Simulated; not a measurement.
```sh
dft run in.yaml --threads 2 --pin off --events-out ev --progress --plain --max-ram 4352MiB
```

```yaml
crystal:
  periodic: [false, false, false]
  atoms:
    - {symbol: Mg, position_ang: [-1.530005, 0.972448, -0.719401]}
    - {symbol: N, position_ang: [0.210670, 0.192479, -0.815430]}
    - {symbol: Si, position_ang: [0.794725, -0.580742, 0.585575]}
    - {symbol: H, position_ang: [-3.069779, 1.673943, -0.666718]}
    - {symbol: H, position_ang: [0.821273, 0.193883, -1.619716]}
    - {symbol: H, position_ang: [-0.313128, -0.420809, 1.589412]}
    - {symbol: H, position_ang: [2.024724, 0.013981, 1.190598]}
    - {symbol: H, position_ang: [1.061522, -2.045182, 0.455679]}
basis:
  gaussian: {orbitals: def2-TZVPP}
hamiltonian: {xc: pbe0, dispersion: d4}
output: {orbitals: {seedname: orbitals}}
```

Describe the molecule in this file.

Formula H₅MgNSi. The point group is Cs. Coordination: 1 Mg linear; 1 N trigonal planar; 1 Si tetrahedral.

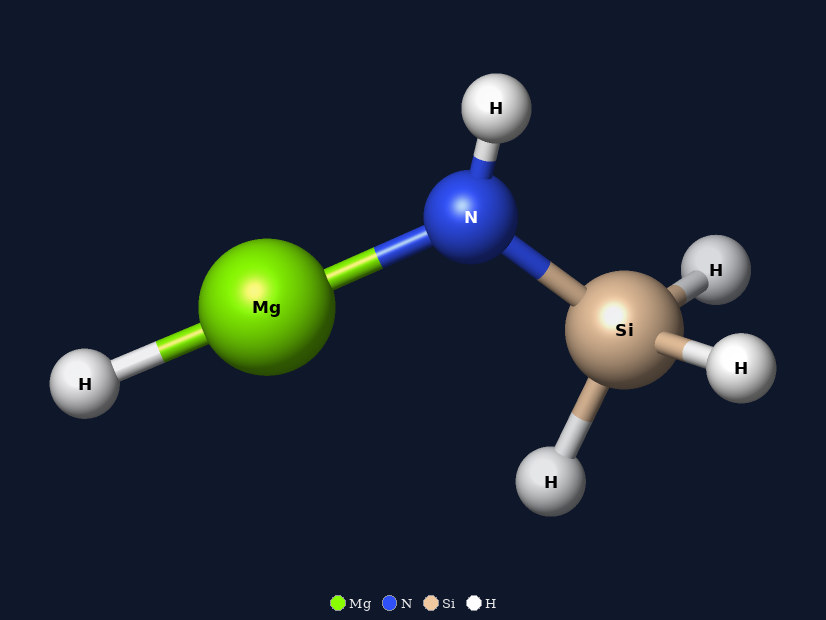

Run time: the PBE0-D4/def2-TZVPP run behind this (8 atoms in its input) needed 2.4 s (wall time) on 2 threads of Arm Neoverse V1. The host was shared, and the program was a development build.
